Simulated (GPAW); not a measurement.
# YAu: crystal density minus free atoms

YAu in the cubic space group Pm3̄m; a = 3.601 Å. Plotted is the density by PBE in GPAW (a 450 eV cutoff and 7 × 7 × 7 k-points) minus the superposed densities of free spherical atoms, in a plane that holds the shortest Au–Y distance. The cell and the atoms were relaxed with PBE first. Green marks more electrons than in the free atoms, pink fewer; grey discs hide the 0.65 Å about each nucleus in or near the plane. Values under −0.08 e/Å³, found near nuclei, share the last colour.

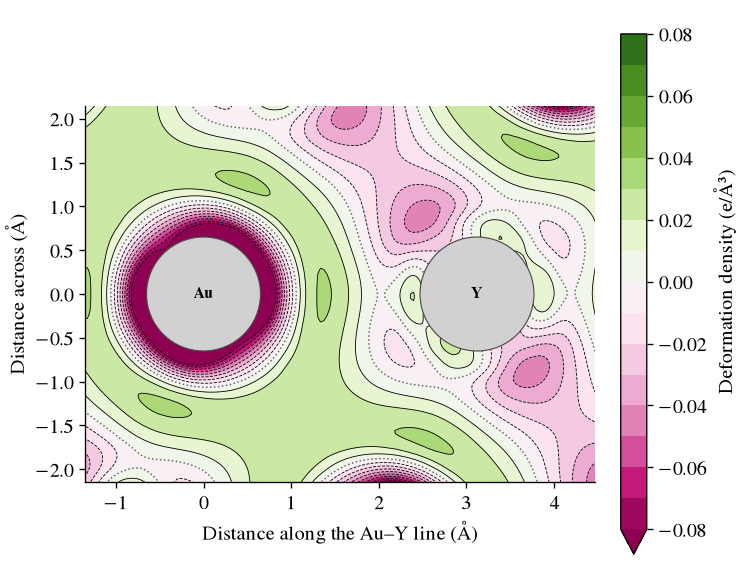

Au and Y are 3.12 Å apart. Along the line between them the deformation density peaks 1.29 Å from Au, at 0.035 e/Å³; halfway it is 0.027 e/Å³. There is no strong ridge between the nuclei, as is usual for metals, whose bonding electrons are spread over the whole crystal. Counted over the region closer to an atom than to any other, the charges are Au −0.13 e and Y +0.13 e (positive where electrons were lost). In the whole cell, more than half an ångström from the nuclei, the deformation density runs from −0.200 to 0.035 e/Å³. The structure is taken as given: this run doesn't tell whether it is the form that the compound takes at room conditions.

Values given without a source come from calculations.

Run time: 16 s on 1 thread of Intel Xeon at 2.80GHz (Skylake/Cascade Lake), shared host (GPAW, SCF and density, PBE, YAu, 2 atoms, k-mesh 7×7×7, cutoff 450 eV).
